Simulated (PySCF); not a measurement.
# C4H12N2OSi2: what the fields show

```xyz
21

C     2.3167    1.0060    0.8918
C     1.4987   -0.2367    1.0999
O     1.7603   -1.0824    1.9453
N     0.4222   -0.4376    0.3320
Si   -0.3478   -1.9508    0.7903
C    -1.7370   -1.8274   -0.5265
N    -1.7195   -0.4840   -1.0804
Si   -0.2884    0.4474   -0.9956
C    -0.6901    2.2590   -0.6265
H     3.2114    0.9623    1.5070
H     1.7252    1.8738    1.1742
H     2.5870    1.0983   -0.1569
H    -0.8795   -1.8526    2.1432
H     0.5273   -3.0804    0.5065
H    -2.7214   -2.0211   -0.0940
H    -1.5922   -2.5745   -1.3151
H    -2.4172   -0.3253   -1.7899
H     0.6614    0.3356   -2.1221
H     0.2008    2.8760   -0.6715
H    -1.3857    2.6434   -1.3644
H    -1.1411    2.3881    0.3522
```

Geometry: GFN2-xTB.

Computed with PySCF 2.14.0, PBE0/pcSseg-1, SCF density, gas phase, non-relativistic.

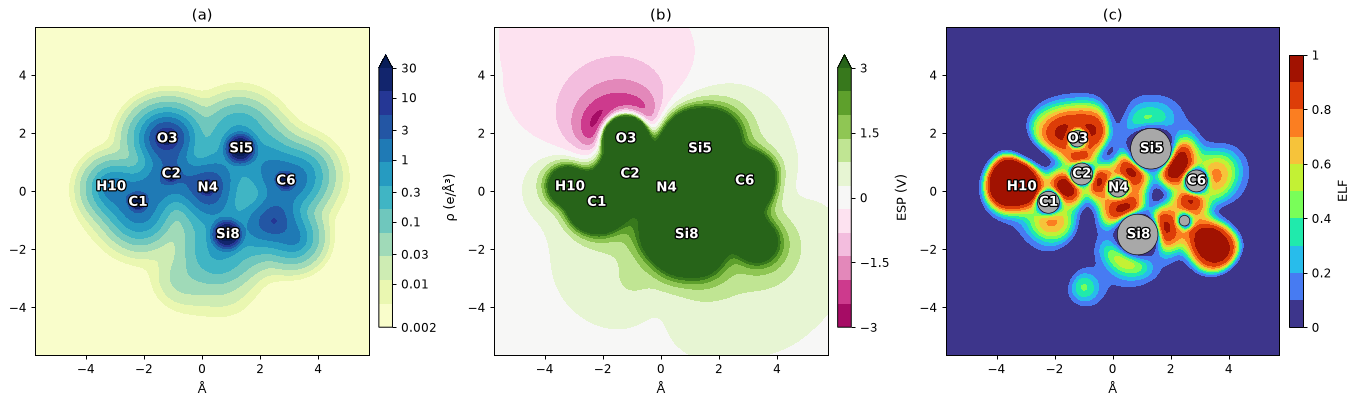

Figure 1. (a) total electron density; (b) molecular electrostatic potential; (c) electron localisation function on the plane of atoms C1, C2 and N4. Grey discs cover the atomic cores in the ELF map.

> Read the bonding off the picture.

- The plane passes through C, O, N, Si and H nuclei.
- C–O (1.22 Å): the density is about 3.2 e/Å³ at the midpoint; the ELF peaks at about 0.85 between the atoms (a short, multiple covalent bond).
- C–N (1.34 Å): ρ is about 2.4 e/Å³ halfway; the ELF peaks at about 0.90 between the atoms; localised, covalent bonding.
- C–C (1.50 Å): ρ at the midpoint is about 1.7 e/Å³; the ELF peaks at about 0.95 between the atoms; a covalent bond.
- C–Si (1.92 Å): ρ is about 0.92 e/Å³ halfway; the ELF peaks at about 1 between the atoms (a covalent bond).
- The ELF also peaks beside O3, away from the bonds: lone-pair regions.
- In this plane, outside the dense part of the molecule, the potential is most negative (−2.6 V) near O3.

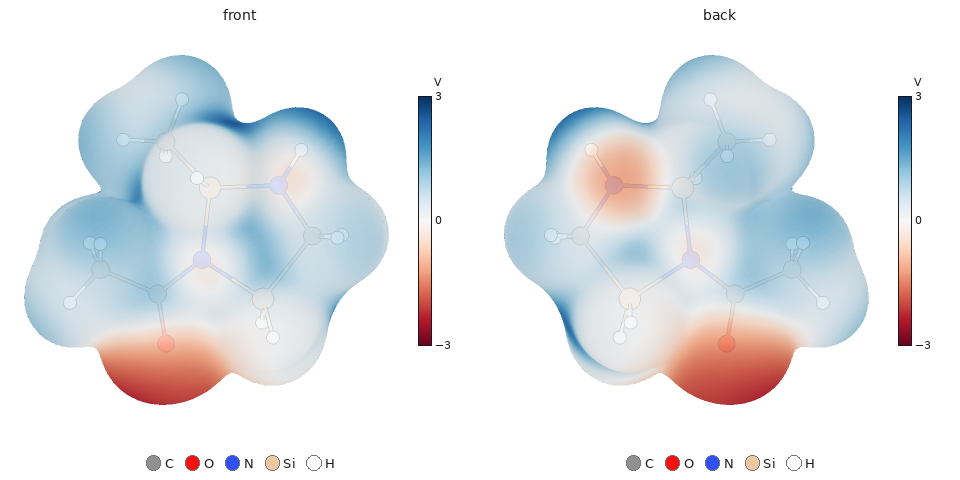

Figure 2. The molecular electrostatic potential painted on the density surface at 0.004 e/bohr³, seen from the front and from behind; red is negative and blue positive.

> Where is the surface potential most negative and most positive?

The most negative region (about −2.2 V) lies over O3, the most positive (about +2.3 V) over Si5 and Si8. O3 is a likely acceptor of a hydrogen bond.

Time and hardware: the PBE0/pcSseg-1 NMR shielding run behind this (21 atoms in its input) took 69 s of wall time on one thread of Arm Neoverse V1, with a peak memory of 1.1 GiB. The host was shared with other jobs, which can slow a run.
